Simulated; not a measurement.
# Distances in amorphous 79HfO₂–21Al₂O₃ (mol %)

Amorphous 79HfO₂–21Al₂O₃ (mol %) at 7.53 g/cm³. 82 atoms were melted at 5000 K with the pair potential of Pedone and co-workers (2006) and cooled to 300 K at 50 K/ps; then Hf took the place of Zr. After that cell and atoms were relaxed with PBE, which took the density from 7.07 to 7.53 g/cm³. g(r) compares the number of pairs at each distance with that of a uniform spread of atoms, here smoothed by 0.05 Å.

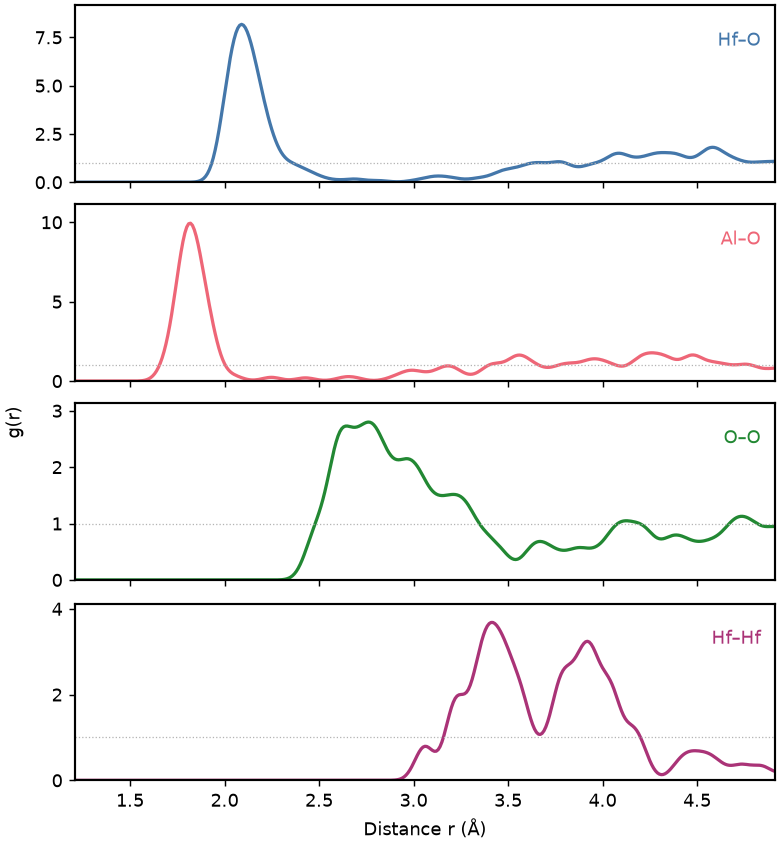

g(r) of Hf–O peaks at 2.1 Å. Counted to 2.9 Å, a Hf atom has 6.4 O neighbours on average. The Al–O bonds average 1.84 Å, with a spread of 0.07 Å. Any cutoff between 2.05 and 2.24 Å counts the same neighbours: 4.50 for each Al atom on average. The curves end at 4.9 Å, half the width of the periodic box.

Unless a measurement is named, the values are calculated.

The run (cell relaxation, PBE, Hf19Al10O53, 82 atoms, k-mesh 1×1×1, cutoff 420 eV) took 6.1 min on 4 threads of Arm Neoverse N1, shared host.
